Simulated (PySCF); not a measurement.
Run report: GaBr3Cl (charge −1), geometry relaxation

- system: GaBr3Cl, charge −1, SMILES [Cl][Ga-]([Br])([Br])[Br]
- method: PBE0-D3(BJ)/ma-def2-SVP geometry optimisation, gas phase (PySCF 2.14.0)

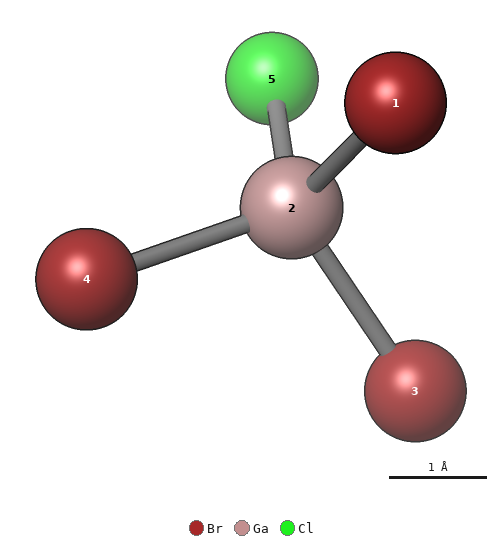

Fig. 1: The starting structure (ball-and-stick view, seen at a tilt; atoms are numbered from 1 in the order of the input). Sticks mark near contacts. Bond lengths as drawn: Br–Ga 2.36 Å and Cl–Ga 2.15 Å.

**Input file**
```
{"job": {"xc": "PBE0", "basis": "ma-def2-SVP", "d3": "d3bj", "grid": 1, "kind": "geom"}, "charge": -1, "multiplicity": 1}
Br     0.238717    -2.181062     0.259493
Ga     0.058324     0.029046    -0.556248
Br    -1.975316     0.943006     0.227734
Br     1.835678     1.298312     0.347083
Cl     0.124503     0.053822    -2.705570
```

The first line tells a small driver script what to run in PySCF; the rest is the geometry in Å.

Launch command:
```bash
OMP_NUM_THREADS=1 python <driver script> task.json out
```

**What the program printed**
```
step   0  E = -10105.27409858  max force = 0.018342
step   1  E = -10105.27489170  max force = 0.007230
step   2  E = -10105.27511988  max force = 0.004779
step   3  E = -10105.27525614  max force = 0.001839
step   4  E = -10105.27530393  max force = 0.000754
step   5  E = -10105.27529794  max force = 0.000349
step   6  E = -10105.27529375  max force = 0.000284
step   7  E = -10105.27529580  max force = 0.000316
optimisation converged
```

**Trajectory as extended XYZ (Å, eV, eV/Å), 8 frames, from step=0 to step=7**
```
5
Properties=species:S:1:pos:R:3:forces:R:3 step=0 energy=-274978.51433
Br    0.2387   -2.1811    0.2595   -0.0476  -0.0248  -0.0471
Ga    0.0583    0.0290   -0.5563   -0.0160   0.0069   0.9432
Br   -1.9753    0.9430    0.2277   -0.0292  -0.0093  -0.0328
Br    1.8357    1.2983    0.3471    0.0564   0.0093  -0.0105
Cl    0.1245    0.0538   -2.7056    0.0364   0.0179  -0.8527
5
Properties=species:S:1:pos:R:3:forces:R:3 step=1 energy=-274978.53592
Br   -0.3466   -2.2061    0.0985    0.0108  -0.0119   0.0129
Ga    0.0730    0.0402   -0.4880   -0.0320  -0.0644  -0.3718
Br   -1.7451    1.3610    0.2221    0.0085   0.0682   0.0141
Br    2.0844    0.7985    0.4767   -0.0008   0.0071  -0.0254
Cl    0.2218    0.1550   -2.7326    0.0134   0.0011   0.3702
5
Properties=species:S:1:pos:R:3:forces:R:3 step=2 energy=-274978.54212
Br   -0.7942   -2.0871    0.1243    0.0750   0.0279   0.0337
Ga    0.0602    0.0237   -0.4891   -0.0008   0.0676  -0.2458
Br   -1.4200    1.7190    0.2238   -0.0045  -0.0869  -0.0121
Br    2.2032    0.3819    0.4352   -0.0376  -0.0204   0.0422
Cl    0.2368    0.1082   -2.7173   -0.0321   0.0118   0.1820
5
Properties=species:S:1:pos:R:3:forces:R:3 step=3 energy=-274978.54583
Br   -0.4456   -2.1799    0.1578   -0.0573   0.0085  -0.0186
Ga    0.0573    0.0252   -0.5093    0.0015   0.0169   0.0946
Br   -1.6653    1.4771    0.1970    0.0666   0.0063   0.0057
Br    2.1110    0.7031    0.4419   -0.0026  -0.0132  -0.0194
Cl    0.2268    0.1193   -2.7119   -0.0081  -0.0185  -0.0622
5
Properties=species:S:1:pos:R:3:forces:R:3 step=4 energy=-274978.54713
Br   -0.6291   -2.1314    0.1270    0.0145   0.0325   0.0004
Ga    0.0601    0.0317   -0.5118   -0.0032  -0.0294   0.0388
Br   -1.5236    1.6025    0.2427    0.0095  -0.0112  -0.0291
Br    2.1693    0.5070    0.4360   -0.0095   0.0038   0.0175
Cl    0.2080    0.1357   -2.7188   -0.0112   0.0043  -0.0276
5
Properties=species:S:1:pos:R:3:forces:R:3 step=5 energy=-274978.54697
Br   -0.6270   -2.1304    0.1277    0.0082   0.0120   0.0032
Ga    0.0616    0.0303   -0.5114    0.0007  -0.0124   0.0125
Br   -1.5212    1.6027    0.2386   -0.0005  -0.0029  -0.0179
Br    2.1686    0.5052    0.4407   -0.0063   0.0034   0.0127
Cl    0.2027    0.1376   -2.7204   -0.0020  -0.0001  -0.0105
5
Properties=species:S:1:pos:R:3:forces:R:3 step=6 energy=-274978.54686
Br   -0.6254   -2.1301    0.1283    0.0047   0.0052   0.0028
Ga    0.0621    0.0299   -0.5116    0.0013  -0.0059   0.0054
Br   -1.5203    1.6030    0.2369   -0.0028  -0.0013  -0.0146
Br    2.1681    0.5040    0.4429   -0.0052   0.0039   0.0104
Cl    0.2002    0.1386   -2.7213    0.0020  -0.0019  -0.0041
5
Properties=species:S:1:pos:R:3:forces:R:3 step=7 energy=-274978.54691
Br   -0.6263   -2.1302    0.1280    0.0066   0.0085   0.0030
Ga    0.0619    0.0301   -0.5115    0.0012  -0.0092   0.0086
Br   -1.5207    1.6027    0.2377   -0.0018  -0.0018  -0.0162
Br    2.1684    0.5047    0.4418   -0.0060   0.0035   0.0115
Cl    0.2015    0.1381   -2.7208    0.0000  -0.0010  -0.0069
```

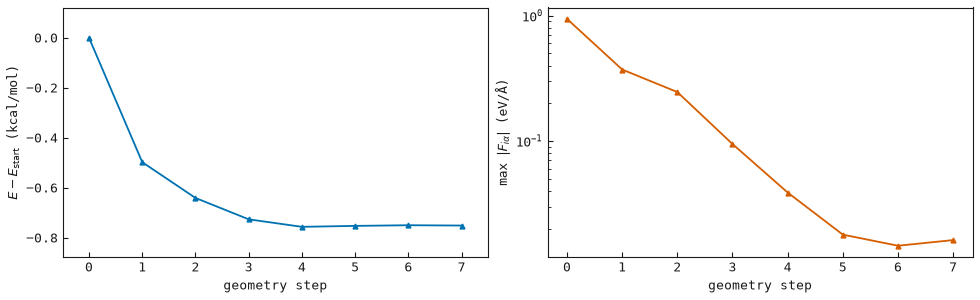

Fig. 2: Progress of the relaxation, step by step (steps are counted from 0).

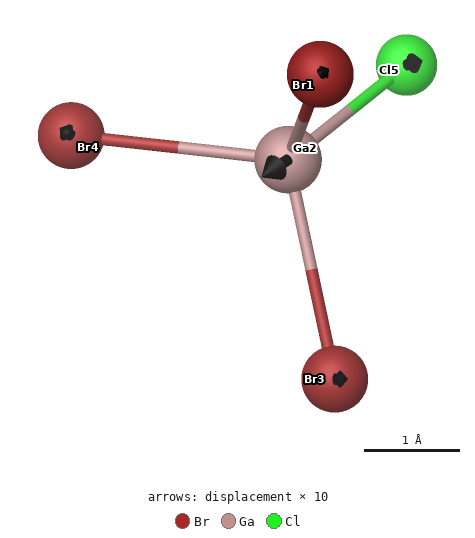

Fig. 3: The starting structure with the displacements as black arrows, magnified 10 times (ball-and-stick view, seen at a tilt). The two geometries are laid on each other by the best rigid fit. The largest move after the best rigid fit is that of Ga2, 0.044 Å. By element the largest moves are Ga 0.044 Å, Cl 0.023 Å, Br 0.018 Å. Among the contacts that change: Ga2–Cl5 2.150 → 2.216 Å, Ga2–Br3 2.363 → 2.354 Å, Br1–Ga2 2.363 → 2.356 Å. After 7 geometry steps the energy has fallen by 0.75 kcal/mol. Largest force component: 0.94 eV/Å at the start, 0.016 eV/Å at the end. (Atoms are counted from 1 in the order of the input.)

**Summary**

```csv
quantity,value
outcome,converged
total energy,−10105.275296 hartree
point group,C3v
hardware,"1 CPU thread, shared host"
wall time,3 min
peak memory,0.92 GiB
```

Hardware used: one thread of Arm Neoverse V1. The machine was shared with other jobs.
